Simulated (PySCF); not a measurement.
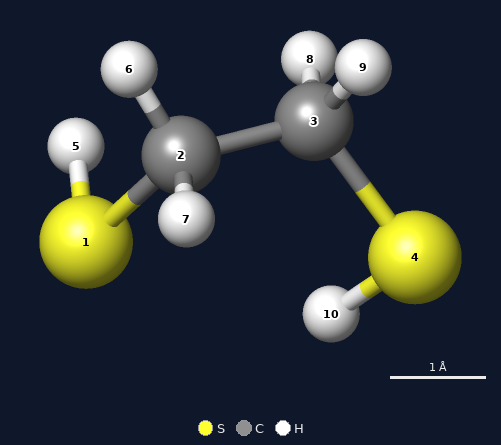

**Figure 1.** The structure (ball-and-stick view, seen at a tilt; atoms are numbered from 1 in the order of the input).

Run report: C₂H₆S₂, single-point calculation

- system: C₂H₆S₂
- method: PBE0/def2-TZVP single-point energy, IEF-PCM chloroform (PySCF 2.14.0)

The geometry comes from this level: PBE0-D3(BJ)/def2-SVP.

### Input file
```
{"job": {"xc": "PBE0", "basis": "def2-TZVP", "solvent": "chloroform", "kind": "sp"}, "charge": 0, "multiplicity": 1}
S      1.462525     1.216049    -0.039082
C      0.490329    -0.129112     0.706815
C     -0.667840    -0.618873    -0.146103
S     -1.952130     0.627811    -0.445858
H      1.972052     0.487870    -1.057507
H      1.163971    -0.963258     0.959030
H      0.112636     0.292019     1.651045
H     -0.300164    -1.022658    -1.103748
H     -1.180938    -1.443545     0.374437
H     -1.091558     1.558350    -0.921556
```

The first line tells a small driver script what to run in PySCF; the rest is the geometry in Å.

Command:
```bash
OMP_NUM_THREADS=1 python <driver script> task.json out
```

### Output
```
coarse grid: 9144 points
cycle   1  E = -875.8735382765  dE =  1.969e-01  |g| = 2.187e-01  |ddm| = 2.269e+00
cycle   2  E = -875.8809352381  dE = -7.397e-03  |g| = 1.684e-01  |ddm| = 4.723e-01
cycle   3  E = -875.8884939385  dE = -7.559e-03  |g| = 3.640e-02  |ddm| = 2.042e-01
cycle   4  E = -875.8886989388  dE = -2.050e-04  |g| = 1.760e-02  |ddm| = 3.483e-02
cycle   5  E = -875.8887773178  dE = -7.838e-05  |g| = 3.573e-03  |ddm| = 1.405e-02
cycle   6  E = -875.8887800335  dE = -2.716e-06  |g| = 7.309e-04  |ddm| = 2.996e-03
final grid: 78144 points
cycle   7  E = -875.8865614228  dE = -2.995e-05  |g| = 8.853e-03  |ddm| = 3.088e-02
cycle   8  E = -875.8865492608  dE =  1.216e-05  |g| = 1.076e-02  |ddm| = 1.249e-02
cycle   9  E = -875.8865762176  dE = -2.696e-05  |g| = 1.211e-03  |ddm| = 7.652e-03
cycle  10  E = -875.8865765759  dE = -3.583e-07  |g| = 1.550e-04  |ddm| = 9.987e-04
cycle  11  E = -875.8865765823  dE = -6.434e-09  |g| = 3.320e-05  |ddm| = 1.944e-04
cycle  12  E = -875.8865765826  dE = -3.056e-10  |g| = 6.314e-06  |ddm| = 4.348e-05
```

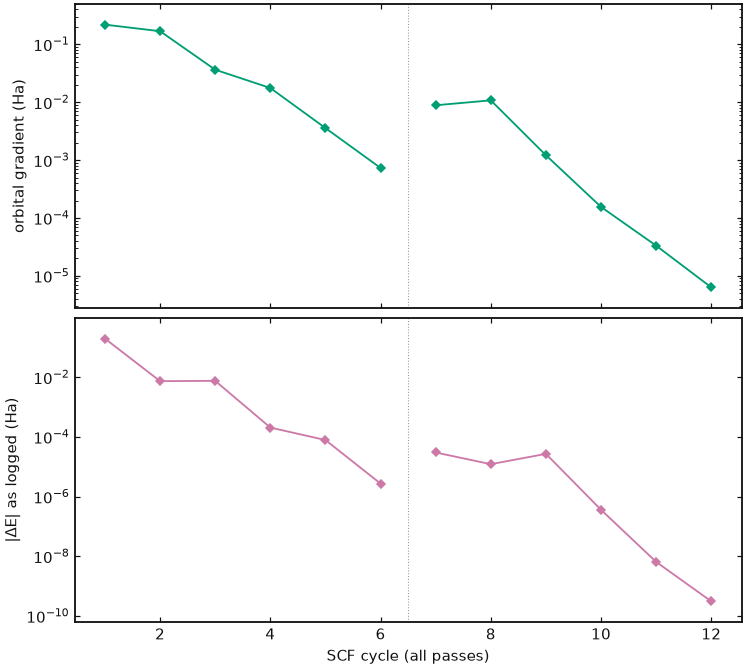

**Figure 2.** Convergence of the self-consistent field: orbital gradient and size of the energy change against the SCF cycle. The dotted line marks the change from a coarse to the final integration grid. The first 6 cycles use a coarse grid, the final grid takes over at cycle 7, and the field converges after 12 cycles in all.

```
converged SCF energy = -875.8865765826
```

### Key numbers

| quantity | value |
| --- | --- |
| outcome | converged |
| total energy | −875.886577 hartree |
| HOMO | −6.85 eV |
| LUMO | 0.41 eV |
| dipole moment | 2.74 D |
| hardware | 1 CPU thread, shared host |
| wall time | 6.5 s |
| peak memory | 0.72 GiB |

Hardware: one thread of Arm Neoverse V2. The machine was shared with other jobs.
